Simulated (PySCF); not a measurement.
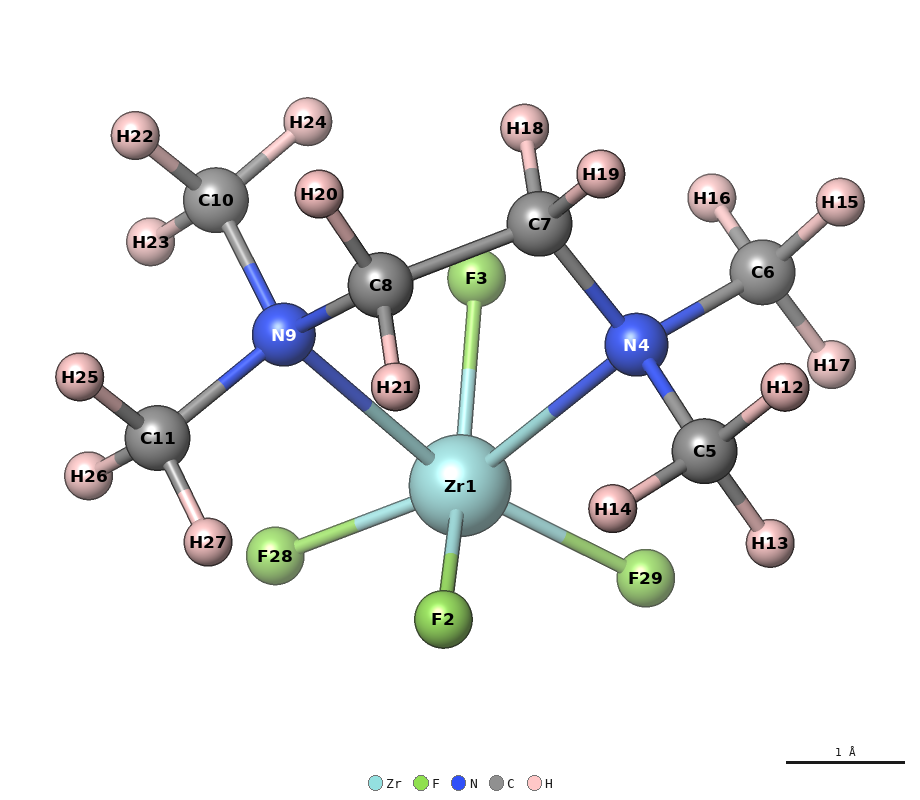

Orthographic view. Depth is shown by fading: the farther an atom, the more it takes the colour of the background. Charge 0, singlet. The geometry was computed by an optimisation with PBE0-D3(BJ)/def2-SVP. No frequency run is at hand to confirm it as a minimum.

List the bonded neighbours of every atom.

Zr1: F2, F3, N4, N9, F28, F29
F2: Zr1
F3: Zr1
N4: Zr1, C5, C6, C7
C5: N4, H12, H13, H14
C6: N4, H15, H16, H17
C7: N4, C8, H18, H19
C8: C7, N9, H20, H21
N9: Zr1, C8, C10, C11
C10: N9, H22, H23, H24
C11: N9, H25, H26, H27
F28: Zr1
F29: Zr1
(terminal hydrogens appear only as neighbours)

The PBE0-D3(BJ)/def2-SVP geometry optimisation behind this needed 9.3 min (wall time) on 2 threads of Intel Xeon Platinum 8259CL. Shared host.
